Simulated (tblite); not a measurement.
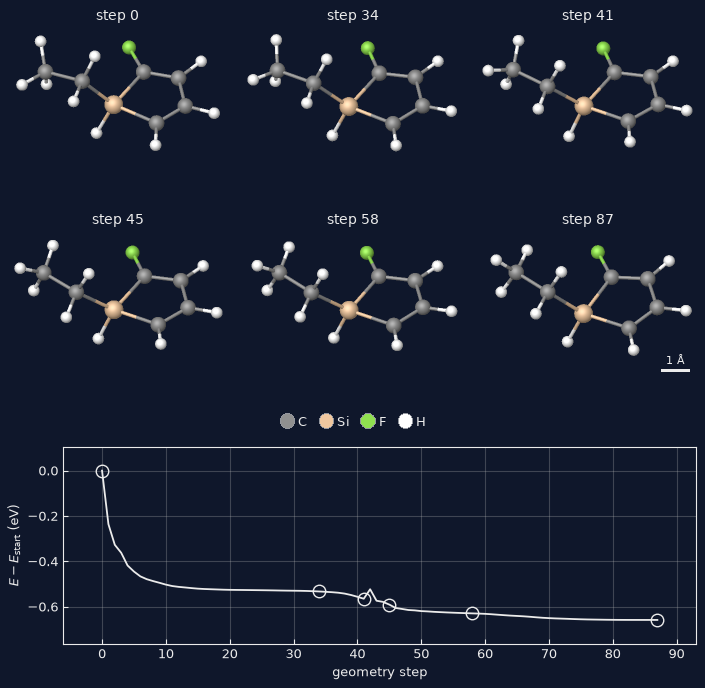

Frames of a relaxation of C₆H₉FSi, marked on the history of the run. The picture is a ball-and-stick view, seen from a free direction.

Level of theory: GFN2-xTB geometry optimisation, gas phase in tblite. 

### What happens along the run?

The atom that moves furthest after the best rigid fit is an H atom (1.05 Å). By element the largest moves are H 1.05 Å, C 0.29 Å, Si 0.18 Å, F 0.06 Å. Among the contacts that change: C–Si 1.828 → 1.903 Å, C–C 1.406 → 1.453 Å, C–C 1.297 → 1.339 Å, C–H 1.118 → 1.079 Å. Among the angles between lasting bonds that change: C–C–F 129.9° → 122.2°, C–C–H 129.3° → 121.9°, Si–C–H 122.0° → 128.2°. Among other motions, torsion angles change about C–C by about 55°. The energy falls by 0.658 eV in 87 geometry steps. From step 0 to 34: an H atom moves most (0.25 Å), energy −0.533 eV. From step 34 to 41: an H atom moves most (0.34 Å), energy −0.032 eV. From step 41 to 45: an H atom moves most (0.24 Å), energy −0.026 eV. From step 45 to 58: an H atom moves most (0.12 Å), energy −0.039 eV. From step 58 to 87: an H atom moves most (0.29 Å), energy −0.029 eV.

```
step  E − E(0), eV
   0        0.0000
   1       -0.2362
   2       -0.3271
   3       -0.3622
   4       -0.4182
   5       -0.4449
   6       -0.4661
   7       -0.4785
   8       -0.4870
   9       -0.4945
  10       -0.5025
  14       -0.5178
  18       -0.5239
  22       -0.5262
  26       -0.5276
  30       -0.5294
  34       -0.5328
  38       -0.5421
  42       -0.5229
  46       -0.6055
  51       -0.6206
  55       -0.6263
  59       -0.6303
  63       -0.6373
  67       -0.6442
  71       -0.6515
  75       -0.6554
  79       -0.6574
  83       -0.6582
  87       -0.6583
```

Run time: the GFN2-xTB geometry optimisation behind this (17 atoms in its input) took 1.1 s on one thread of Arm Neoverse N1, with a peak memory of 0.18 GiB. The host was shared with other jobs, which can slow a run.
